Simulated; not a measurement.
# Relaxing 96B₂O₃–4CaO (mol %) glass with density-functional theory

A 96B₂O₃–4CaO (mol %) glass at 2.00 g/cm³. The cell comes from a melt at 3000 K, run with Guillot and Sator's pair potential (2007) with the boron terms of Wang and co-workers (2018) and cooled to 300 K at 1000 K/ps. After that the atoms were relaxed with PBE in the fixed cell. At this density PBE finds a pressure of −1.6 GPa: the cell would rather shrink. The plots compare the cell that the potential left with the relaxed one, as smoothed shares.

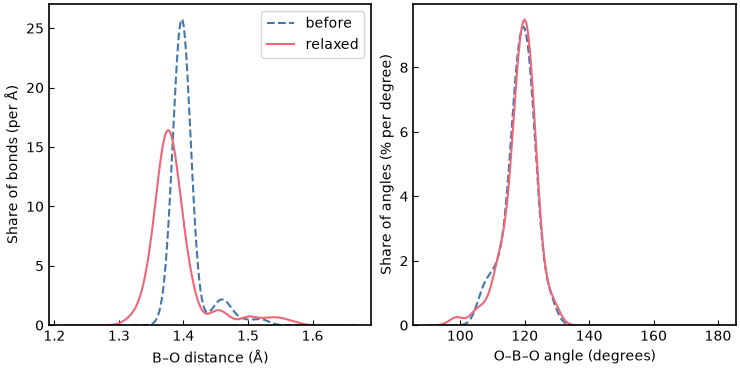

The mean B–O bond goes from 1.405 to 1.389 Å, and its spread from 0.025 to 0.043 Å. The O–B–O angles average 118.5° before and 118.7° after, with standard deviations of 4.6° and 5.1°. The relaxation frees 96 meV per atom. No B atom changes its number of O neighbours.

Unless a measurement is named, the values are calculated.

Run times and hardware (PBE, CaB46O70, 117 atoms, k-mesh 1×1×1, cutoff 420 eV), all on 4 threads of Arm Neoverse V1, shared host:

| run | wall time |
| --- | --- |
| SCF | 14 s |
| relaxation of atoms | 5.6 min |
